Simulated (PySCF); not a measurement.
C₅H₁₁FSi₃

Input

```
{"job": {"kind": "nmr", "xc": "PBE0", "basis": "pcSseg-1"}, "charge": 0, "multiplicity": 1}
C     -3.673395     0.263457    -0.829939
C     -2.569039     0.148348    -0.381108
C     -1.223267     0.053860     0.140157
C     -0.532871     1.424800     0.028084
Si     1.108699     1.549115     1.002072
Si     2.510513    -0.117302     0.214971
C      1.370462    -1.663241     0.048508
F      1.110997    -2.125503     1.351862
Si    -0.330996    -1.369196    -0.786144
H     -4.647053     0.355868    -1.209077
H     -1.305491    -0.214204     1.201138
H     -1.225166     2.190895     0.390540
H     -0.361689     1.650644    -1.027402
H      1.635041     2.907253     0.800504
H      0.776380     1.440733     2.431572
H      3.048699     0.092018    -1.138386
H      3.638422    -0.506923     1.068383
H      1.888881    -2.491999    -0.441372
H     -1.140501    -2.585214    -0.684730
H     -0.083773    -0.992731    -2.182668
```

Launched as:

```sh
OMP_NUM_THREADS=1 python probes_run.py task.json out
```

Geometry: GFN2-xTB.

Method: PBE0/pcSseg-1, SCF density, gas phase, non-relativistic (PySCF).

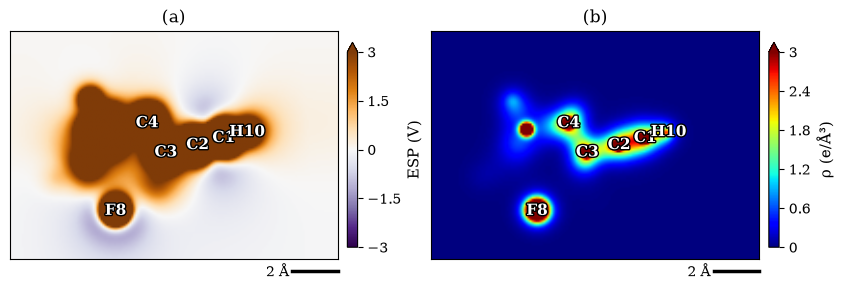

Figure 1. (a) electrostatic potential; (b) total electron density on the plane of atoms C2, C3 and C4.

Q: Describe what can be read from this map.

A:
- The plane passes through C, F and H nuclei.
- C–C (1.20 Å): ρ is about 2.7 e/Å³ halfway.
- C–H (1.05 Å): the density is about 2.1 e/Å³ at the midpoint.
- In this plane, outside the dense part of the molecule, the potential is most negative (−1.2 V) near F8.

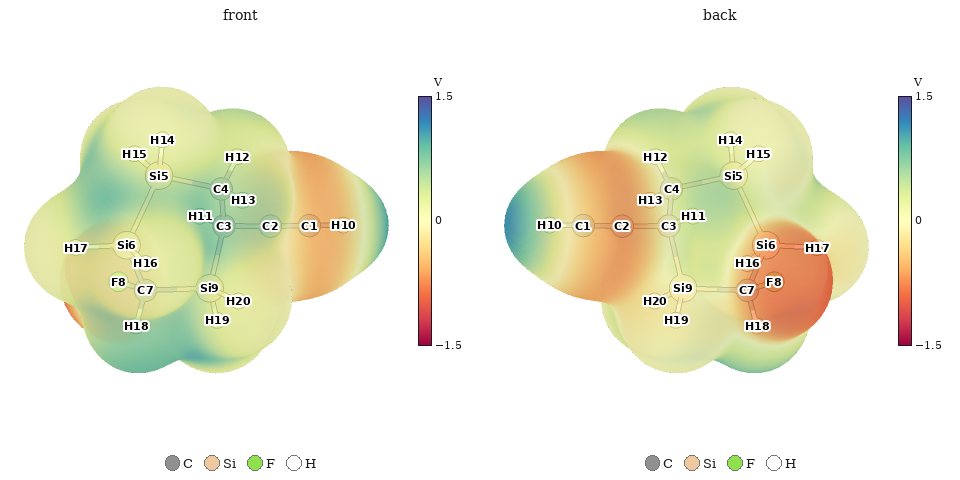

Figure 2. The molecular electrostatic potential painted on the density surface at 0.001 e/bohr³, seen from the front and from behind; red is negative and blue positive.

Q: Where is the surface potential most negative and most positive?

A: The most negative region (about −0.9 V) lies over F8, the most positive (about +1.1 V) over H10.

Q: What dipole moment does the calculation give?

A: Its dipole moment is 1.51 D.

Run time: the PBE0/pcSseg-1 NMR shielding run behind this (20 atoms in its input) needed 2 min of wall time on one thread of Arm Neoverse N1, with a peak memory of 1.1 GiB. The host was shared with other jobs, which can slow a run.
